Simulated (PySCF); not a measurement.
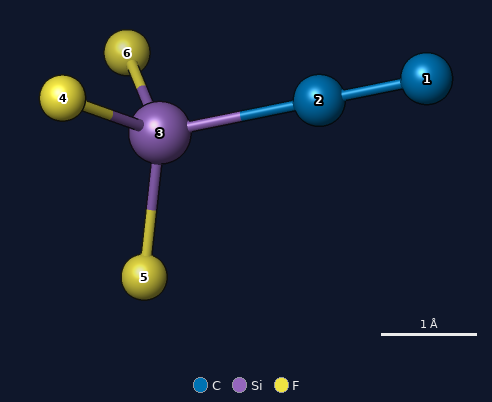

Fig. 1: The structure (ball-and-stick view, seen at a tilt; atoms are numbered from 1 in the order of the input).

## Energy and gradient calculation, with input and output: C$_{2}$F$_{3}$Si

System: C$_{2}$F$_{3}$Si, multiplicity 2.
Method: HF/STO-3G, UHF (PySCF 2.14.0).

The geometry comes from this level: PBE0-D4/def2-TZVP. Figures and captions count atoms from 1; the log counts them from 0 in places.

## The program's output
```
PySCF version 2.14.0

[INPUT] num. atoms = 6
[INPUT] num. electrons = 53
[INPUT] charge = 0
[INPUT] spin (= nelec alpha-beta = 2S) = 1
[INPUT] symmetry False subgroup None
[INPUT] Mole.unit = bohr
[INPUT] Symbol           X                Y                Z      unit          X                Y                Z       unit  Magmom
[INPUT]  1 C     -0.330200229488  -2.361199827846   0.703199782617 AA   -0.623988000000  -4.462021000000   1.328855000000 Bohr   0.0
[INPUT]  2 C     -0.165800216194  -1.214799843299   0.356499807693 AA   -0.313317000000  -2.295639000000   0.673687000000 Bohr   0.0
[INPUT]  3 Si     0.078599749492   0.488399873401  -0.158600231062 AA    0.148532000000   0.922942000000  -0.299711000000 Bohr   0.0
[INPUT]  4 F     -1.011900071202   0.906200098384  -1.204899996037 AA   -1.912214000000   1.712470000000  -2.276931000000 Bohr   0.0
[INPUT]  5 F      1.491100198791   0.664499994828  -0.816000255251 AA    2.817771000000   1.255723000000  -1.542017000000 Bohr   0.0
[INPUT]  6 F     -0.019800223701   1.452899954289   1.073600017287 AA   -0.037417000000   2.745583000000   2.028810000000 Bohr   0.0

nuclear repulsion = 286.69904095596
number of shells = 20
number of NR pGTOs = 102
number of NR cGTOs = 34
basis = sto-3g
ecp = {}

******** <class 'pyscf.scf.uhf.UHF'> ********
method = UHF
initial guess = minao
damping factor = 0
level_shift factor = 0
DIIS = <class 'pyscf.scf.diis.CDIIS'>
diis_start_cycle = 1
diis_space = 8
diis_damp = 0
SCF conv_tol = 1e-10
SCF conv_tol_grad = None
SCF max_cycles = 50
direct_scf = True
direct_scf_tol = 1e-13
number electrons alpha = 27  beta = 26
Set gradient conv threshold to 1e-05
init E= -655.018210692472
  alpha nocc = 27  HOMO = -0.279033381867019  LUMO = 0.150248546860654
  beta  nocc = 26  HOMO = -0.315305469465281  LUMO = -0.279033381867019

WARN: HOMO -0.279033381867019 >= LUMO -0.279033381867019

cycle= 1 E= -654.270776022437  delta_E= 0.747  |g|= 0.383  |ddm|= 2.49
  alpha nocc = 27  HOMO = -0.382761229827196  LUMO = 0.310509649118068
  beta  nocc = 26  HOMO = -0.380024336342226  LUMO = 0.0448145005097196
  HOMO = -0.380024336342  LUMO = 0.0448145005097  gap/eV = 11.56045
cycle= 2 E= -654.413142295967  delta_E= -0.142  |g|= 0.0916  |ddm|= 0.779
  alpha nocc = 27  HOMO = -0.377082159086707  LUMO = 0.354263335128649
  beta  nocc = 26  HOMO = -0.353242601713621  LUMO = 0.125691790326192
  HOMO = -0.353242601714  LUMO = 0.125691790326  gap/eV = 13.03247
cycle= 3 E= -654.425420774739  delta_E= -0.0123  |g|= 0.0493  |ddm|= 0.188
  alpha nocc = 27  HOMO = -0.371525653733507  LUMO = 0.364526592329335
  beta  nocc = 26  HOMO = -0.344525980692887  LUMO = 0.146983456392306
  HOMO = -0.344525980693  LUMO = 0.146983456392  gap/eV = 13.37465
cycle= 4 E= -654.431148730582  delta_E= -0.00573  |g|= 0.0387  |ddm|= 0.145
  alpha nocc = 27  HOMO = -0.371803937333773  LUMO = 0.36741728958488
  beta  nocc = 26  HOMO = -0.345496850912732  LUMO = 0.159166201126817
  HOMO = -0.345496850913  LUMO = 0.159166201127  gap/eV = 13.73258
cycle= 5 E= -654.433381549143  delta_E= -0.00223  |g|= 0.0296  |ddm|= 0.0589
  alpha nocc = 27  HOMO = -0.37343076403988  LUMO = 0.372250041504944
  beta  nocc = 26  HOMO = -0.346023518635868  LUMO = 0.162154445720581
  HOMO = -0.346023518636  LUMO = 0.162154445721  gap/eV = 13.82823
cycle= 6 E= -654.43700004421  delta_E= -0.00362  |g|= 0.0282  |ddm|= 0.0986
  alpha nocc = 27  HOMO = -0.380987446969784  LUMO = 0.384730105766869
  beta  nocc = 26  HOMO = -0.353096694129655  LUMO = 0.176508972710884
  HOMO = -0.35309669413  LUMO = 0.176508972711  gap/eV = 14.41130
cycle= 7 E= -654.444136189807  delta_E= -0.00714  |g|= 0.0236  |ddm|= 0.212
  alpha nocc = 27  HOMO = -0.409637918083741  LUMO = 0.454756690321604
  beta  nocc = 26  HOMO = -0.411908788123653  LUMO = 0.219704991572846
  HOMO = -0.409637918084  LUMO = 0.219704991573  gap/eV = 17.12529
cycle= 8 E= -654.443482053101  delta_E= 0.000654  |g|= 0.0399  |ddm|= 0.651
  alpha nocc = 27  HOMO = -0.375843201001658  LUMO = 0.385960358423514
  beta  nocc = 26  HOMO = -0.350278100024945  LUMO = 0.181666340685694
  HOMO = -0.350278100025  LUMO = 0.181666340686  gap/eV = 14.47495
cycle= 9 E= -654.447246146791  delta_E= -0.00376  |g|= 0.0181  |ddm|= 0.536
  alpha nocc = 27  HOMO = -0.385515371293646  LUMO = 0.397658240289563
  beta  nocc = 26  HOMO = -0.359593969867647  LUMO = 0.189102785700989
  HOMO = -0.359593969868  LUMO = 0.189102785701  gap/eV = 14.93080
cycle= 10 E= -654.449521276172  delta_E= -0.00228  |g|= 0.00987  |ddm|= 0.125
  alpha nocc = 27  HOMO = -0.400235239070557  LUMO = 0.414041018512566
  beta  nocc = 26  HOMO = -0.373446388815435  LUMO = 0.199258096978564
  HOMO = -0.373446388815  LUMO = 0.199258096979  gap/eV = 15.58408
cycle= 11 E= -654.450177306078  delta_E= -0.000656  |g|= 0.00361  |ddm|= 0.147
  alpha nocc = 27  HOMO = -0.394926430220509  LUMO = 0.408390441693484
  beta  nocc = 26  HOMO = -0.368518994495263  LUMO = 0.195864034739297
  HOMO = -0.368518994495  LUMO = 0.195864034739  gap/eV = 15.35764
cycle= 12 E= -654.450244358488  delta_E= -6.71e-05  |g|= 0.0013  |ddm|= 0.0481
  alpha nocc = 27  HOMO = -0.396593969003751  LUMO = 0.410168350947172
  beta  nocc = 26  HOMO = -0.370056325678845  LUMO = 0.196942809544456
  HOMO = -0.370056325679  LUMO = 0.196942809544  gap/eV = 15.42883
cycle= 13 E= -654.450254890688  delta_E= -1.05e-05  |g|= 0.000223  |ddm|= 0.0154
  alpha nocc = 27  HOMO = -0.396241536548612  LUMO = 0.409797569334565
  beta  nocc = 26  HOMO = -0.369735326955277  LUMO = 0.196727764525181
  HOMO = -0.369735326955  LUMO = 0.196727764525  gap/eV = 15.41425
cycle= 14 E= -654.450255147156  delta_E= -2.56e-07  |g|= 9.38e-05  |ddm|= 0.00315
  alpha nocc = 27  HOMO = -0.396336933305049  LUMO = 0.409898534114101
  beta  nocc = 26  HOMO = -0.36982128695004  LUMO = 0.196786210072877
  HOMO = -0.36982128695  LUMO = 0.196786210073  gap/eV = 15.41818
cycle= 15 E= -654.45025520147  delta_E= -5.43e-08  |g|= 9.2e-06  |ddm|= 0.000846
  alpha nocc = 27  HOMO = -0.396347832143659  LUMO = 0.409910336177899
  beta  nocc = 26  HOMO = -0.369831301974804  LUMO = 0.19679291197137
  HOMO = -0.369831301975  LUMO = 0.196792911971  gap/eV = 15.41863
cycle= 16 E= -654.450255201973  delta_E= -5.03e-10  |g|= 1.12e-06  |ddm|= 9.77e-05
  alpha nocc = 27  HOMO = -0.396348441993018  LUMO = 0.409910919400723
  beta  nocc = 26  HOMO = -0.369831822930293  LUMO = 0.196793169030273
  HOMO = -0.36983182293  LUMO = 0.19679316903  gap/eV = 15.41865
cycle= 17 E= -654.450255201965  delta_E= 7.96e-12  |g|= 1.49e-06  |ddm|= 6.65e-06
  alpha nocc = 27  HOMO = -0.396347518065357  LUMO = 0.409910203426197
  beta  nocc = 26  HOMO = -0.369831083548256  LUMO = 0.1967929498023
  HOMO = -0.369831083548  LUMO = 0.196792949802  gap/eV = 15.41863
```

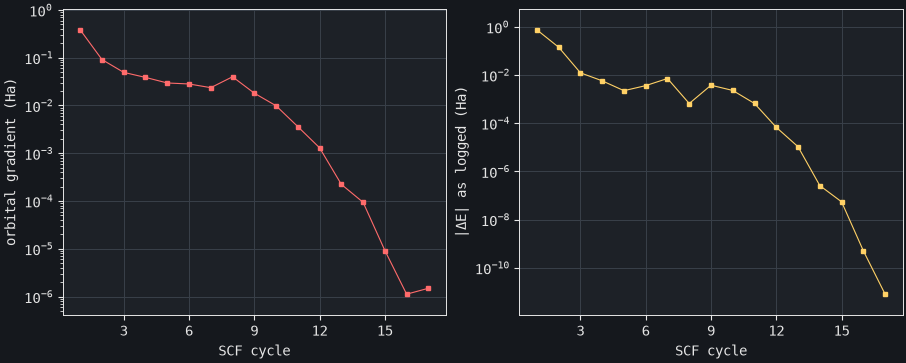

Fig. 2: Convergence of the self-consistent field: orbital gradient and size of the energy change against the SCF cycle. The residual falls almost steadily, with no more than small rises.

```
Extra cycle  E= -654.45025520197  delta_E= -4.55e-12  |g|= 1.21e-06  |ddm|= 2.79e-06
converged SCF energy = -654.45025520197  <S^2> = 1.2926762  2S+1 = 2.4840903
Final energy -654.4502552019699

******** <class 'pyscf.grad.uhf.Gradients'> for <class 'pyscf.scf.uhf.UHF'> ********
unit = Eh/Bohr
--------------- UHF gradients ---------------
         x                y                z
0 C     0.0044755172     0.0311998988    -0.0094354635
1 C    -0.0039962372    -0.0278805690     0.0084289242
2 Si     0.0031750433     0.0219257519    -0.0065747161
3 F     0.0133777007    -0.0071244444     0.0136660700
4 F    -0.0179906795    -0.0041122113     0.0088137479
5 F     0.0009586555    -0.0140084261    -0.0148985625
----------------------------------------------
Dipole moment(X, Y, Z, Debye): -0.12717, -0.88703,  0.26867
 ** Mulliken pop       alpha | beta **
pop of  0 C 1s        0.99874 | 0.99665
pop of  0 C 2s        0.83863 | 0.36278
pop of  0 C 2px       0.75341 | 0.21354
pop of  0 C 2py       0.71942 | 0.13721
pop of  0 C 2pz       0.75095 | 0.20802
pop of  1 C 1s        0.99721 | 0.99725
pop of  1 C 2s        0.55446 | 0.68781
pop of  1 C 2px       0.24928 | 0.76547
pop of  1 C 2py       0.48218 | 0.56665
pop of  1 C 2pz       0.26614 | 0.75108
pop of  2 Si 1s        0.99980 | 0.99979
pop of  2 Si 2s        0.99343 | 0.99307
pop of  2 Si 3s        0.49494 | 0.46235
pop of  2 Si 2px       0.98304 | 0.98302
pop of  2 Si 2py       0.98298 | 0.98186
pop of  2 Si 2pz       0.98303 | 0.98294
pop of  2 Si 3px       0.28613 | 0.28679
pop of  2 Si 3py       0.35719 | 0.30855
pop of  2 Si 3pz       0.29127 | 0.28836
pop of  3 F 1s        0.99954 | 0.99954
pop of  3 F 2s        0.97759 | 0.97751
pop of  3 F 2px       0.86659 | 0.86963
pop of  3 F 2py       0.95532 | 0.95301
pop of  3 F 2pz       0.87354 | 0.87590
pop of  4 F 1s        0.99954 | 0.99954
pop of  4 F 2s        0.97759 | 0.97751
pop of  4 F 2px       0.79674 | 0.80082
pop of  4 F 2py       0.96827 | 0.96590
pop of  4 F 2pz       0.93044 | 0.93184
pop of  5 F 1s        0.99954 | 0.99954
pop of  5 F 2s        0.97759 | 0.97751
pop of  5 F 2px       0.96685 | 0.96797
pop of  5 F 2py       0.88921 | 0.88774
pop of  5 F 2pz       0.83940 | 0.84283
In total            27.00000 | 26.00000
 ** Mulliken atomic charges   ( Nelec_alpha | Nelec_beta ) **
charge of  0C =      0.02066  (     4.06114      1.91820 )
charge of  1C =     -0.31754  (     2.54927      3.76826 )
charge of  2Si =      1.34145  (     6.37182      6.28673 )
charge of  3F =     -0.34818  (     4.67259      4.67560 )
charge of  4F =     -0.34819  (     4.67259      4.67560 )
charge of  5F =     -0.34819  (     4.67259      4.67560 )
```

This output came from the following input.

## The input (job.py)
```python
from pyscf import gto

mol = gto.M(
    atom='''
C     -0.623988    -4.462021     1.328855
C     -0.313317    -2.295639     0.673687
Si     0.148532     0.922942    -0.299711
F     -1.912214     1.712470    -2.276931
F      2.817771     1.255723    -1.542017
F     -0.037417     2.745583     2.028810
''',
    charge=0,
    max_memory=1860,
    verbose=4,
    unit='bohr',
    basis='sto-3g',
    spin=1,
)

mf = mol.UHF()
mf.conv_tol = 1e-10
mf.kernel()
if not mf.converged:
    mf = mf.newton().run(mf.mo_coeff, mf.mo_occ)

e_final = mf.e_tot
print('Final energy', e_final)
grad = mf.nuc_grad_method().kernel()
dip = mf.dip_moment()
pop, q = mf.mulliken_pop()
```

Launched with:
```bash
OMP_NUM_THREADS=1 python job.py
```

## Summary

```csv
quantity,value
outcome,converged
total energy,−654.450255 hartree
basis functions,34
largest force,1.692 eV/Å
⟨S²⟩,1.293
dipole moment,0.94 D
hardware,"1 thread of AMD EPYC (Zen 5), 16 GiB of memory available, shared host"
wall time,0.88 s
peak memory,0.12 GiB
```

## Remarks

Further notes kept with the run: the logged alpha LUMO, the gap or both are in doubt; spin contamination. ⟨S²⟩ is 1.29 against 0.75 for a pure state: the solution is spin-contaminated.
